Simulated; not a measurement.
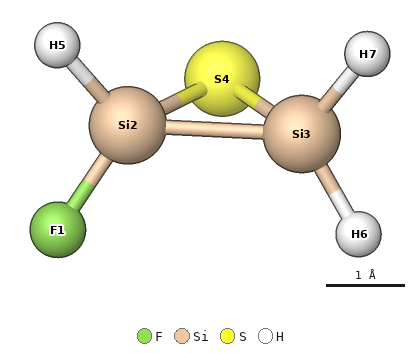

*The starting structure (ball-and-stick view, seen at a tilt; atoms are numbered from 1 in the order of the input).*

# Si2H3SF: geometry relaxation

System: Si2H3SF, SMILES F[SiH]1[SiH2]S1.
Method: RKS PBE-D4/def2-SVP.

Figures and captions count atoms from 1; the log counts them from 0 in places.

## The input
```yaml
crystal:
  periodic: [false, false, false]
  atoms:
    - { symbol: F, position_ang: [-2.357844, 0.292682, 0.274703] }
    - { symbol: Si, position_ang: [-0.918158, 0.322352, -0.510237] }
    - { symbol: Si, position_ang: [1.01309, -0.113203, 0.573014] }
    - { symbol: S, position_ang: [0.056174, -1.573066, -0.782433] }
    - { symbol: H, position_ang: [-1.118885, 1.160391, -1.733267] }
    - { symbol: H, position_ang: [1.027141, -0.525203, 2.01491] }
    - { symbol: H, position_ang: [2.359682, 0.368046, 0.117509] }
basis:
  gaussian: { orbitals: def2-SVP }
hamiltonian:
  xc: pbe
  dispersion: d4
output:
  forces: true
relax:
  f_tol: 0.003
  max_steps: 120
```

Hardware: 1 thread of Arm Neoverse N1, 98 GiB of memory available, shared host.

Launch command:
```bash
dft run input.yaml --threads 1 --pin off --max-ram 2560MiB --backend cpu --events-out ev --progress --plain --runs-dir out
```

## Log
```
The last accepted step is kept in [file] (removed where the run ends without a failure and the disk answers)
Engine: dft, aarch64-unknown-linux-gnu
Functional definition: PBE
  parameter kappa = 0.804
  parameter beta = 0.06672455060314922
  exchange = pbe_x(kappa = kappa, mu = beta*pi^2/3)
  correlation = pbe_c(beta = beta)
919 factors; their error is unknown
mean field evaluation 1: about -29330.6291 eV, gradient 3.1e1 eV
mean field evaluation 2: about -29325.8510 eV, gradient 6.5e1 eV
mean field evaluation 4: about -29332.5153 eV, gradient 2.6e0 eV
mean field evaluation 8: about -29332.4498 eV, gradient 1.3e-1 eV
mean field evaluation 16: about -29332.4499 eV, gradient 2.0e-5 eV
mean field -29332.44988739 eV, -1077.9476511128 hartree, gradient 2.0e-5 eV, S^2 0.000000; 0 other end points of the search recorded, 0 dependent functions left out
the calculation of the forces begins
reference -29332.44991834 eV, -1077.9476522503 hartree; 28, 28 occupied and 55, 55 virtual orbitals, 919 factors
relax step   1: F+E_penalty+E_count = -29332.64121665 eV  Δ(F+E_penalty+E_count) = +0.000e0 eV  max|allowed force component| = 2.080e-2 eV/Å  Δτ_max = 0.0000 Å  (26 SCF iters, accepted)
these checks for a lower state are left out or cut short: starts, cluster_reference, orbital_swaps, neighbouring_geometries, increment
919 factors; their error is unknown
mean field -29332.44994564 eV, -1077.9476532535 hartree, gradient 6.3e-5 eV, S^2 0.000000; 0 other end points of the search recorded, 0 dependent functions left out
the calculation of the forces begins
reference -29332.44997659 eV, -1077.9476543911 hartree; 28, 28 occupied and 55, 55 virtual orbitals, 919 factors
relax step   2: F+E_penalty+E_count = -29332.64124973 eV  Δ(F+E_penalty+E_count) = -3.307e-5 eV  max|allowed force component| = 7.637e-3 eV/Å  Δτ_max = 0.0016 Å  (20 SCF iters, accepted)
these checks for a lower state are left out or cut short: starts, cluster_reference, orbital_swaps, neighbouring_geometries, increment
919 factors; their error is unknown
mean field -29332.44995175 eV, -1077.9476534780 hartree, gradient 3.3e-5 eV, S^2 0.000000; 0 other end points of the search recorded, 0 dependent functions left out
the calculation of the forces begins
reference -29332.44998270 eV, -1077.9476546157 hartree; 28, 28 occupied and 55, 55 virtual orbitals, 919 factors
relax step   3: F+E_penalty+E_count = -29332.64125353 eV  Δ(F+E_penalty+E_count) = -3.808e-6 eV  max|allowed force component| = 2.088e-3 eV/Å  Δτ_max = 0.0005 Å  (19 SCF iters, accepted)
919 factors; their error is unknown
mean field evaluation 32: about -29332.5356 eV, gradient 4.1e-1 eV
```

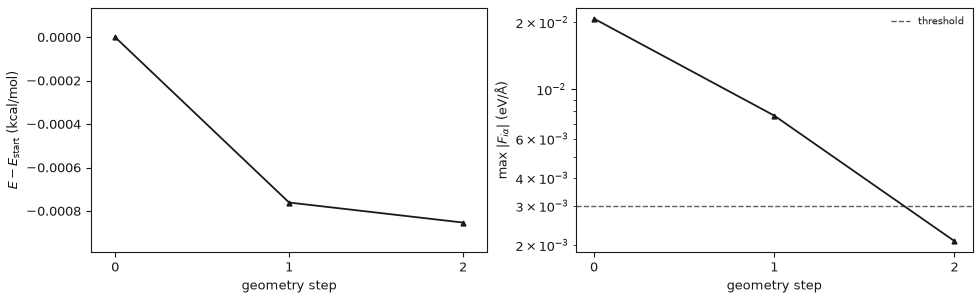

*Progress of the relaxation, step by step (the first geometry is step 0 here and step 1 in the log).*

After 2 geometry steps the energy has fallen by next to nothing (0.0 kcal/mol). Largest force component: 0.021 eV/Å at the start, 0.0021 eV/Å at the end. No atom moves by more than 0.005 Å after the best rigid fit.

```
mean field -29332.44995175 eV, -1077.9476534780 hartree, gradient 3.3e-5 eV, S^2 0.000000; 1 other end points of the search recorded, 0 dependent functions left out
the calculation of the forces begins
reference -29332.44998270 eV, -1077.9476546157 hartree; 28, 28 occupied and 55, 55 virtual orbitals, 919 factors
Total energy: -29332.64128449 eV, -1077.9546848266 hartree
Atom 0 at    -2.358789     0.293645     0.273424 Å, force     0.002088    -0.000149    -0.001152 eV/Å
Atom 1 at    -0.918690     0.321978    -0.510274 Å, force    -0.002034    -0.001206     0.001516 eV/Å
Atom 2 at     1.012974    -0.112903     0.573163 Å, force     0.000344     0.001038     0.000847 eV/Å
Atom 3 at     0.055487    -1.573521    -0.782796 Å, force    -0.000704     0.000121    -0.000217 eV/Å
Atom 4 at    -1.118092     1.159576    -1.731999 Å, force     0.000230     0.000560    -0.000581 eV/Å
Atom 5 at     1.028442    -0.525779     2.015362 Å, force     0.000313    -0.000007    -0.000538 eV/Å
Atom 6 at     2.359868     0.369003     0.117319 Å, force    -0.000238    -0.000357     0.000125 eV/Å
Dipole moment:     0.248418     0.263652     0.019009 e Å
```

## Trajectory as extended XYZ (Å, eV, eV/Å), 3 frames, from step=1 to step=3
```
7
Properties=species:S:1:pos:R:3:forces:R:3 step=1 energy=-29332.64122
F    -2.3578    0.2927    0.2747    0.0075   0.0021  -0.0067
Si   -0.9182    0.3224   -0.5102   -0.0149   0.0129  -0.0145
Si    1.0131   -0.1132    0.5730   -0.0014   0.0069   0.0016
S     0.0562   -1.5731   -0.7824   -0.0050  -0.0088  -0.0083
H    -1.1189    1.1604   -1.7333    0.0032  -0.0142   0.0208
H     1.0271   -0.5252    2.0149    0.0019  -0.0023   0.0086
H     2.3597    0.3680    0.1175    0.0086   0.0034  -0.0016
7
Properties=species:S:1:pos:R:3:forces:R:3 step=2 energy=-29332.64125
F    -2.3588    0.2934    0.2736    0.0056   0.0002  -0.0027
Si   -0.9186    0.3221   -0.5101   -0.0076   0.0029  -0.0034
Si    1.0131   -0.1131    0.5730   -0.0002   0.0032   0.0023
S     0.0556   -1.5734   -0.7828   -0.0016  -0.0026  -0.0021
H    -1.1185    1.1597   -1.7323    0.0015  -0.0032   0.0052
H     1.0282   -0.5254    2.0152    0.0002  -0.0013   0.0022
H     2.3600    0.3687    0.1177    0.0021   0.0008  -0.0015
7
Properties=species:S:1:pos:R:3:forces:R:3 step=3 energy=-29332.64125
F    -2.3588    0.2936    0.2734    0.0021  -0.0001  -0.0012
Si   -0.9187    0.3220   -0.5103   -0.0020  -0.0012   0.0015
Si    1.0130   -0.1129    0.5732    0.0003   0.0010   0.0008
S     0.0555   -1.5735   -0.7828   -0.0007   0.0001  -0.0002
H    -1.1181    1.1596   -1.7320    0.0002   0.0006  -0.0006
H     1.0284   -0.5258    2.0154    0.0003   0.0000  -0.0005
H     2.3599    0.3690    0.1173   -0.0002  -0.0004   0.0001
```

## Results in brief

| quantity | value |
| --- | --- |
| outcome | converged |
| total energy | −29332.6413 eV |
| mean-field energy | −29332.4500 eV |
| largest force (length of the vector) at the end | 0.003 eV/Å |
| wall time | 14 s |
| peak memory | 0.12 GiB |
